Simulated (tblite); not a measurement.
## Geometry relaxation of C5H9NSeSi (part 3 of 4)

C5H9NSeSi; GFN2-xTB geometry optimisation, gas phase (tblite 0.8.0). It belongs to a series of runs on one base structure; here: H on C replaced by vinyl.

Geometry of the input (Å):
```
C  2.8494  -0.4369  0.0536
C  1.7432  0.1585  -0.4386
C  0.6794  0.6993  0.4585
Si -0.9510  -0.1444  0.0850
C  -2.1260  1.1913  -0.4844
Se -0.7258  -1.6375  -1.6230
C  -1.5672  -0.9852  1.5658
N  -1.9384  -1.5040  2.5183
H  3.5590  -0.7968  -0.6929
H  3.0225  -0.5576  1.1204
H  1.6198  0.2426  -1.4894
H  0.9657  0.6292  1.5272
H  0.5667  1.7794  0.2007
H  -2.4105  1.7883  0.3909
H  -1.5075  1.8422  -1.1668
H  -2.9736  0.7884  -1.0292
H  -0.8127  -3.0446  -1.0060
```

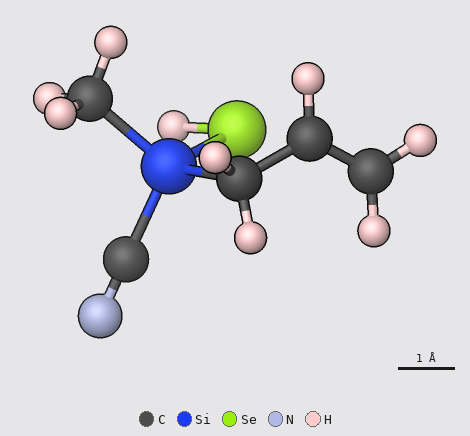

Figure 1. The geometry at step 165 of the log (ball-and-stick view, seen at a tilt).

**Trajectory as extended XYZ, continued**
```
17
Properties=species:S:1:pos:R:3:forces:R:3 step=127 energy=-627.04520
C     2.8815   -0.4658   -0.0674    0.0190   0.0160  -0.0030
C     1.8860    0.3392   -0.3952    0.0210   0.0430  -0.0190
C     0.8029    0.7503    0.5409    0.0080  -0.0190   0.0320
Si   -0.8405   -0.1448    0.1167    0.0030  -0.0050   0.0180
C    -2.1398    1.0595   -0.5828   -0.0590  -0.0150  -0.0020
Se   -0.3231   -1.8918   -1.3047   -0.0790  -0.0530   0.0060
C    -1.5885   -0.9566    1.6368    0.0020   0.0300   0.0080
N    -2.0692   -1.4864    2.5310    0.0250   0.0240  -0.0130
H     3.6436   -0.7475   -0.7723   -0.0030  -0.0090  -0.0290
H     2.9867   -0.8620    0.9301   -0.0310   0.0000  -0.0140
H     1.8080    0.7351   -1.4013    0.0070  -0.0370   0.0090
H     1.1008    0.5210    1.5623   -0.0220  -0.0230   0.0640
H     0.6382    1.8267    0.4768    0.0090  -0.0150  -0.0150
H    -2.3423    1.8534    0.1312   -0.0030   0.0100  -0.0340
H    -1.7949    1.5156   -1.5092   -0.0370  -0.0490   0.0590
H    -3.0804    0.5517   -0.7828    0.0440   0.0250  -0.0380
H    -1.5759   -2.5856   -1.1200    0.0970   0.0770  -0.0290
17
Properties=species:S:1:pos:R:3:forces:R:3 step=132 energy=-627.05006
C     2.8568   -0.4797   -0.0844   -0.0020  -0.0040   0.0010
C     1.8935    0.3706   -0.3947   -0.0180  -0.0030  -0.0100
C     0.8112    0.7622    0.5530    0.0100  -0.0150  -0.0030
Si   -0.8288   -0.1444    0.1391   -0.0100   0.0400  -0.0430
C    -2.1420    1.0305   -0.5881   -0.0340  -0.0320  -0.0240
Se   -0.2841   -1.9052   -1.2538   -0.0040   0.0070  -0.0120
C    -1.5797   -0.9380    1.6652   -0.0100  -0.0060   0.0300
N    -2.0633   -1.4742    2.5540    0.0240   0.0360  -0.0010
H     3.6271   -0.7531   -0.7838   -0.0080  -0.0210  -0.0070
H     2.9134   -0.9230    0.8978    0.0370   0.0040  -0.0390
H     1.8424    0.8064   -1.3870   -0.0080  -0.0140   0.0790
H     1.1123    0.5144    1.5704   -0.0050   0.0140   0.0210
H     0.6438    1.8383    0.5034   -0.0150  -0.0100   0.0110
H    -2.3137    1.8710    0.0786   -0.0270  -0.0160  -0.0160
H    -1.8179    1.4246   -1.5480    0.0000  -0.0070   0.0070
H    -3.0928    0.5246   -0.7420    0.0560   0.0200   0.0190
H    -1.5852   -2.5129   -1.1897    0.0130   0.0090  -0.0140
17
Properties=species:S:1:pos:R:3:forces:R:3 step=138 energy=-627.05346
C     2.8156   -0.5129   -0.1055    0.0310  -0.0380  -0.0160
C     1.9009    0.4010   -0.3774   -0.0390   0.0170   0.0310
C     0.8191    0.7852    0.5730   -0.0060   0.0170   0.0140
Si   -0.8110   -0.1377    0.1525    0.0070  -0.0320   0.0190
C    -2.1450    0.9972   -0.5956    0.0390  -0.0390   0.0200
Se   -0.2294   -1.8918   -1.2344   -0.0400  -0.0010  -0.0020
C    -1.5640   -0.9165    1.6880    0.0370   0.0570  -0.0960
N    -2.0622   -1.4350    2.5781   -0.0140  -0.0220   0.0930
H     3.5802   -0.7917   -0.8084    0.0060   0.0100  -0.0280
H     2.8368   -1.0105    0.8492    0.0290  -0.0380   0.0430
H     1.8877    0.8957   -1.3393   -0.0150   0.0100  -0.0170
H     1.1199    0.5428    1.5925   -0.0170  -0.0070  -0.0080
H     0.6383    1.8586    0.5224    0.0000   0.0020   0.0150
H    -2.2818    1.8821    0.0159   -0.0230   0.0500   0.0130
H    -1.8581    1.3140   -1.5925   -0.0030   0.0370  -0.0610
H    -3.1028    0.4931   -0.6668   -0.0290  -0.0370  -0.0140
H    -1.5512   -2.4615   -1.2612    0.0370   0.0150  -0.0080
17
Properties=species:S:1:pos:R:3:forces:R:3 step=143 energy=-627.05678
C     2.7764   -0.5426   -0.1267    0.0300  -0.0340   0.0160
C     1.9042    0.4265   -0.3448   -0.0170   0.0280  -0.0080
C     0.8196    0.7963    0.6073   -0.0060  -0.0060  -0.0070
Si   -0.8036   -0.1265    0.1587   -0.0090   0.0060  -0.0110
C    -2.1500    0.9716   -0.6251    0.0200   0.0090   0.0060
Se   -0.2019   -1.8884   -1.2057    0.0070   0.0080  -0.0250
C    -1.5326   -0.8921    1.7093   -0.0360  -0.0160   0.0720
N    -1.9830   -1.4010    2.6313    0.0220   0.0380  -0.0310
H     3.5349   -0.7995   -0.8455    0.0030  -0.0010   0.0080
H     2.7736   -1.1033    0.7944    0.0150  -0.0120  -0.0050
H     1.9279    0.9781   -1.2752   -0.0250   0.0160  -0.0140
H     1.1098    0.5319    1.6241   -0.0080  -0.0090  -0.0010
H     0.6373    1.8694    0.5763    0.0120   0.0150   0.0160
H    -2.2641    1.9052   -0.0828    0.0050  -0.0020   0.0150
H    -1.9016    1.2106   -1.6551    0.0100   0.0050  -0.0180
H    -3.1129    0.4708   -0.6226   -0.0170  -0.0300  -0.0110
H    -1.5412   -2.3951   -1.3279   -0.0050  -0.0120  -0.0030
17
Properties=species:S:1:pos:R:3:forces:R:3 step=149 energy=-627.05973
C     2.8193   -0.5183   -0.1181   -0.0120  -0.0050   0.0090
C     1.8933    0.3952   -0.3547   -0.0180   0.0380   0.0110
C     0.8171    0.7726    0.6046   -0.0270  -0.0250   0.0130
Si   -0.8150   -0.1373    0.1581    0.0190   0.0470  -0.0410
C    -2.1471    0.9807   -0.6205    0.0080  -0.0060   0.0000
Se   -0.2239   -1.8983   -1.2144   -0.0170   0.0180  -0.0050
C    -1.5605   -0.8821    1.7101   -0.0260  -0.0450   0.1190
N    -2.0110   -1.3699    2.6437    0.0260   0.0480  -0.0690
H     3.5664   -0.7709   -0.8501    0.0050  -0.0100   0.0020
H     2.8739   -1.0364    0.8254    0.0070  -0.0040   0.0120
H     1.8622    0.8987   -1.3124   -0.0060   0.0170  -0.0070
H     1.1005    0.5053    1.6226    0.0470  -0.0200  -0.0120
H     0.6473    1.8492    0.5787   -0.0010  -0.0240  -0.0110
H    -2.3114    1.8736   -0.0243   -0.0010  -0.0220   0.0020
H    -1.8578    1.2926   -1.6199    0.0110   0.0020  -0.0100
H    -3.0931    0.4538   -0.6977   -0.0260   0.0000  -0.0120
H    -1.5670   -2.3964   -1.3410    0.0100  -0.0080  -0.0010
17
Properties=species:S:1:pos:R:3:forces:R:3 step=154 energy=-627.06144
C     2.8328   -0.5031   -0.1175    0.0040  -0.0050   0.0030
C     1.8828    0.3849   -0.3565   -0.0050  -0.0040  -0.0150
C     0.8134    0.7537    0.6130    0.0180   0.0020  -0.0050
Si   -0.8221   -0.1435    0.1624   -0.0130  -0.0060   0.0150
C    -2.1449    0.9762   -0.6268   -0.0030   0.0010  -0.0070
Se   -0.2365   -1.9055   -1.2079    0.0150   0.0050  -0.0200
C    -1.5637   -0.8682    1.7282    0.0160   0.0120  -0.0160
N    -2.0117   -1.3386    2.6707   -0.0160  -0.0020   0.0260
H     3.5717   -0.7580   -0.8574    0.0000   0.0070   0.0060
H     2.9190   -0.9982    0.8366   -0.0110   0.0020  -0.0040
H     1.8221    0.8682   -1.3238    0.0040   0.0060   0.0030
H     1.1107    0.4774    1.6245    0.0080  -0.0100  -0.0020
H     0.6464    1.8304    0.5937   -0.0040   0.0010   0.0130
H    -2.3335    1.8495   -0.0099   -0.0160  -0.0020   0.0010
H    -1.8263    1.3196   -1.6071    0.0020  -0.0010  -0.0070
H    -3.0851    0.4456   -0.7491    0.0110   0.0030  -0.0010
H    -1.5820   -2.3783   -1.3830   -0.0100  -0.0060   0.0100
17
Properties=species:S:1:pos:R:3:forces:R:3 step=160 energy=-627.06210
C     2.8370   -0.5020   -0.1202   -0.0210   0.0150  -0.0240
C     1.8848    0.3849   -0.3565    0.0110   0.0070   0.0140
C     0.8194    0.7481    0.6189   -0.0200  -0.0040   0.0020
Si   -0.8212   -0.1414    0.1655    0.0070   0.0090   0.0080
C    -2.1471    0.9701   -0.6331    0.0110  -0.0020   0.0160
Se   -0.2457   -1.9011   -1.2150    0.0100   0.0160   0.0030
C    -1.5604   -0.8588    1.7364   -0.0080   0.0030  -0.0130
N    -2.0144   -1.3211    2.6803    0.0010   0.0070   0.0070
H     3.5773   -0.7492   -0.8605    0.0130  -0.0090  -0.0070
H     2.9217   -1.0041    0.8301   -0.0090   0.0070   0.0020
H     1.8222    0.8760   -1.3197    0.0150  -0.0050   0.0030
H     1.1201    0.4608    1.6266   -0.0030  -0.0110  -0.0070
H     0.6542    1.8256    0.6132    0.0020  -0.0080   0.0000
H    -2.3517    1.8416   -0.0181    0.0040  -0.0060  -0.0130
H    -1.8265    1.3132   -1.6134    0.0030   0.0040   0.0140
H    -3.0800    0.4286   -0.7594   -0.0070  -0.0060  -0.0090
H    -1.5968   -2.3591   -1.3848   -0.0090  -0.0150   0.0030
17
Properties=species:S:1:pos:R:3:forces:R:3 step=165 energy=-627.06262
C     2.8388   -0.4998   -0.1220    0.0110  -0.0070   0.0090
C     1.8850    0.3847   -0.3587   -0.0030   0.0010  -0.0050
C     0.8181    0.7427    0.6178    0.0120  -0.0030   0.0030
Si   -0.8244   -0.1404    0.1639    0.0060  -0.0020  -0.0090
C    -2.1493    0.9721   -0.6328   -0.0020   0.0000  -0.0060
Se   -0.2479   -1.8910   -1.2269   -0.0020  -0.0020   0.0070
C    -1.5626   -0.8567    1.7353   -0.0090  -0.0010   0.0090
N    -2.0124   -1.3103    2.6855    0.0030   0.0060  -0.0090
H     3.5825   -0.7498   -0.8589   -0.0110   0.0100  -0.0020
H     2.9239   -0.9964    0.8313   -0.0070  -0.0060  -0.0050
H     1.8235    0.8730   -1.3229   -0.0060   0.0130  -0.0030
H     1.1198    0.4444    1.6219   -0.0020  -0.0010   0.0080
H     0.6557    1.8204    0.6230    0.0030  -0.0020  -0.0050
H    -2.3632    1.8383   -0.0149   -0.0020   0.0030   0.0140
H    -1.8211    1.3260   -1.6063    0.0050   0.0000  -0.0040
H    -3.0789    0.4278   -0.7737    0.0030  -0.0010  -0.0030
H    -1.5944   -2.3729   -1.3715    0.0020  -0.0070   0.0020
17
Properties=species:S:1:pos:R:3:forces:R:3 step=171 energy=-627.06285
C     2.8315   -0.5061   -0.1246   -0.0110   0.0050  -0.0100
C     1.8862    0.3892   -0.3563    0.0110   0.0020   0.0050
C     0.8192    0.7443    0.6208    0.0030   0.0060  -0.0030
Si   -0.8229   -0.1363    0.1608   -0.0010  -0.0120   0.0070
C    -2.1515    0.9717   -0.6352   -0.0070   0.0040  -0.0060
Se   -0.2404   -1.8851   -1.2289   -0.0050  -0.0140   0.0030
C    -1.5606   -0.8516    1.7331    0.0090   0.0080  -0.0110
N    -2.0044   -1.3032    2.6869   -0.0120  -0.0050   0.0100
H     3.5753   -0.7526   -0.8620    0.0050   0.0000  -0.0020
H     2.9057   -1.0161    0.8226   -0.0010   0.0000  -0.0090
H     1.8332    0.8919   -1.3143   -0.0010  -0.0040   0.0120
H     1.1186    0.4421    1.6247   -0.0040   0.0000  -0.0050
H     0.6585    1.8220    0.6284   -0.0030   0.0040   0.0030
H    -2.3617    1.8421   -0.0211    0.0020  -0.0050  -0.0010
H    -1.8294    1.3173   -1.6139    0.0010   0.0070   0.0040
H    -3.0821    0.4261   -0.7661    0.0070   0.0030  -0.0030
H    -1.5823   -2.3838   -1.3651    0.0080   0.0010   0.0040
17
Properties=species:S:1:pos:R:3:forces:R:3 step=176 energy=-627.06317
C     2.8309   -0.5049   -0.1308    0.0160   0.0000   0.0060
C     1.8867    0.3925   -0.3558   -0.0140   0.0000  -0.0090
C     0.8201    0.7415    0.6229   -0.0080  -0.0030   0.0010
Si   -0.8221   -0.1389    0.1579    0.0030   0.0180  -0.0060
C    -2.1501    0.9725   -0.6372    0.0210  -0.0060   0.0060
Se   -0.2408   -1.8939   -1.2267   -0.0100  -0.0020   0.0130
C    -1.5639   -0.8428    1.7329   -0.0140  -0.0270   0.0280
N    -2.0124   -1.2898    2.6870    0.0070   0.0160  -0.0240
H     3.5773   -0.7462   -0.8672   -0.0040  -0.0030  -0.0090
H     2.9044   -1.0180    0.8145    0.0060  -0.0120   0.0000
H     1.8296    0.8986   -1.3108    0.0110   0.0130  -0.0150
H     1.1200    0.4328    1.6245   -0.0070  -0.0010   0.0030
H     0.6616    1.8196    0.6373   -0.0160  -0.0030   0.0020
H    -2.3674    1.8334   -0.0120   -0.0090  -0.0080  -0.0050
H    -1.8243    1.3336   -1.6087    0.0110   0.0040  -0.0010
H    -3.0758    0.4229   -0.7820   -0.0070   0.0050   0.0020
H    -1.5808   -2.4010   -1.3558    0.0130   0.0100   0.0080
17
Properties=species:S:1:pos:R:3:forces:R:3 step=182 energy=-627.06432
C     2.8204   -0.5024   -0.1600   -0.0210  -0.0070  -0.0070
C     1.8859    0.4133   -0.3561    0.0200  -0.0120   0.0130
C     0.8192    0.7331    0.6338    0.0110   0.0020   0.0010
Si   -0.8197   -0.1470    0.1672   -0.0190  -0.0180  -0.0090
C    -2.1355    0.9613   -0.6473   -0.0430   0.0250  -0.0240
Se   -0.2344   -1.9209   -1.1892    0.0180  -0.0060  -0.0050
C    -1.5728   -0.8205    1.7507   -0.0170   0.0000  -0.0040
N    -2.0349   -1.2365    2.7121    0.0030  -0.0060  -0.0010
H     3.5712   -0.7234   -0.8992   -0.0230   0.0080  -0.0010
H     2.8766   -1.0599    0.7621    0.0100   0.0200  -0.0170
H     1.8420    0.9607   -1.2897    0.0080  -0.0070   0.0220
H     1.1216    0.4027    1.6278    0.0200   0.0040  -0.0010
H     0.6514    1.8088    0.6748   -0.0020   0.0020  -0.0020
H    -2.3848    1.8088   -0.0166    0.0110   0.0050   0.0250
H    -1.7874    1.3470   -1.6018    0.0130  -0.0200  -0.0030
H    -3.0527    0.4070   -0.8273    0.0140  -0.0080  -0.0110
H    -1.5730   -2.4201   -1.3511   -0.0030   0.0170   0.0220
17
Properties=species:S:1:pos:R:3:forces:R:3 step=187 energy=-627.06552
C     2.8075   -0.5060   -0.1904    0.0030   0.0040   0.0020
C     1.8916    0.4349   -0.3479   -0.0160  -0.0050  -0.0140
C     0.8219    0.7266    0.6464   -0.0100  -0.0010   0.0070
Si   -0.8152   -0.1543    0.1658    0.0000   0.0080   0.0170
C    -2.1279    0.9543   -0.6584    0.0210  -0.0120   0.0040
Se   -0.2251   -1.9466   -1.1633    0.0070   0.0130   0.0010
C    -1.5885   -0.8011    1.7516   -0.0110   0.0080   0.0160
N    -2.0602   -1.1862    2.7214    0.0070  -0.0110  -0.0230
H     3.5586   -0.6993   -0.9360    0.0000  -0.0130  -0.0130
H     2.8545   -1.1053    0.7050   -0.0010   0.0100  -0.0050
H     1.8655    1.0230   -1.2565   -0.0040   0.0030   0.0080
H     1.1295    0.3780    1.6325   -0.0040   0.0040   0.0060
H     0.6428    1.7995    0.7091    0.0120  -0.0020   0.0040
H    -2.3994    1.7850   -0.0134    0.0020  -0.0140  -0.0130
H    -1.7642    1.3602   -1.5983    0.0060  -0.0020   0.0000
H    -3.0303    0.3871   -0.8683   -0.0110   0.0100  -0.0070
H    -1.5682   -2.4377   -1.3093   -0.0030   0.0010   0.0110
17
Properties=species:S:1:pos:R:3:forces:R:3 step=193 energy=-627.06631
C     2.7931   -0.5013   -0.2218    0.0070  -0.0040  -0.0030
C     1.8880    0.4554   -0.3429    0.0030   0.0060   0.0110
C     0.8187    0.7182    0.6602    0.0070   0.0040   0.0030
Si   -0.8142   -0.1650    0.1714    0.0090   0.0320  -0.0030
C    -2.1091    0.9471   -0.6741    0.0010   0.0080   0.0000
Se   -0.2302   -1.9709   -1.1389   -0.0010   0.0020   0.0040
C    -1.5975   -0.7865    1.7605   -0.0130  -0.0130   0.0170
N    -2.0697   -1.1628    2.7332   -0.0070  -0.0120  -0.0020
H     3.5452   -0.6738   -0.9722   -0.0100  -0.0030  -0.0010
H     2.8291   -1.1363    0.6490   -0.0020  -0.0050  -0.0040
H     1.8774    1.0868   -1.2216   -0.0230  -0.0060  -0.0170
H     1.1305    0.3545    1.6397    0.0020  -0.0040  -0.0040
H     0.6332    1.7884    0.7432    0.0010   0.0030   0.0100
H    -2.4040    1.7635   -0.0214    0.0020   0.0050  -0.0100
H    -1.7167    1.3738   -1.5930    0.0030  -0.0040  -0.0020
H    -3.0047    0.3853   -0.9245    0.0080  -0.0080  -0.0040
H    -1.5761   -2.4644   -1.2568    0.0130  -0.0010   0.0050
17
Properties=species:S:1:pos:R:3:forces:R:3 step=198 energy=-627.06719
C     2.7911   -0.5004   -0.2225   -0.0240   0.0110  -0.0050
C     1.8846    0.4557   -0.3435    0.0000  -0.0090  -0.0140
C     0.8196    0.7233    0.6633    0.0090  -0.0010   0.0110
Si   -0.8161   -0.1560    0.1799   -0.0010  -0.0400   0.0080
C    -2.1058    0.9487   -0.6788   -0.0080   0.0120  -0.0030
Se   -0.2312   -1.9606   -1.1355    0.0040   0.0060   0.0150
C    -1.6035   -0.7936    1.7636    0.0240   0.0010  -0.0130
N    -2.0683   -1.1915    2.7314   -0.0110   0.0000  -0.0130
H     3.5382   -0.6774   -0.9767   -0.0100   0.0020  -0.0050
H     2.8321   -1.1336    0.6500   -0.0030   0.0180  -0.0090
H     1.8629    1.0803   -1.2282    0.0030  -0.0220   0.0140
H     1.1321    0.3564    1.6407    0.0160  -0.0040   0.0180
H     0.6390    1.7941    0.7486    0.0000   0.0020   0.0050
H    -2.3970    1.7701   -0.0319   -0.0220   0.0280  -0.0160
H    -1.7059    1.3658   -1.5991   -0.0090   0.0020   0.0020
H    -3.0030    0.3884   -0.9293    0.0280   0.0040   0.0070
H    -1.5759   -2.4575   -1.2420    0.0040  -0.0090   0.0000
17
Properties=species:S:1:pos:R:3:forces:R:3 step=204 energy=-627.07055
C     2.7366   -0.4985   -0.3015    0.0100  -0.0140  -0.0100
C     1.8640    0.4950   -0.3345    0.0050   0.0140   0.0220
C     0.8244    0.7220    0.7087   -0.0060  -0.0090  -0.0190
Si   -0.8088   -0.1533    0.2036   -0.0120   0.0480   0.0320
C    -2.0607    0.9575   -0.7096    0.0070  -0.0060   0.0070
Se   -0.1984   -1.9876   -1.0542   -0.0050  -0.0160  -0.0070
C    -1.6356   -0.7776    1.7720   -0.0400  -0.0350   0.0330
N    -2.1361   -1.1876    2.7175    0.0370   0.0440  -0.0710
H     3.4635   -0.6493   -1.0804   -0.0040   0.0160  -0.0190
H     2.7722   -1.1923    0.5222   -0.0030  -0.0100   0.0400
H     1.8521    1.1789   -1.1728   -0.0200   0.0140  -0.0070
H     1.1572    0.3175    1.6656   -0.0010   0.0090  -0.0310
H     0.6373    1.7879    0.8366    0.0130  -0.0270   0.0140
H    -2.4160    1.7588   -0.0676    0.0080  -0.0170  -0.0190
H    -1.6128    1.4050   -1.5932    0.0170  -0.0070   0.0200
H    -2.9239    0.3841   -1.0360   -0.0080  -0.0030   0.0160
H    -1.5221   -2.5484   -1.0865    0.0050  -0.0010  -0.0010
```

Time and hardware: the GFN2-xTB geometry optimisation behind this (17 atoms in its input) needed 2.3 s of wall time on one thread of Arm Neoverse V1, with a peak memory of 0.18 GiB. The host was shared with other jobs, which can slow a run.
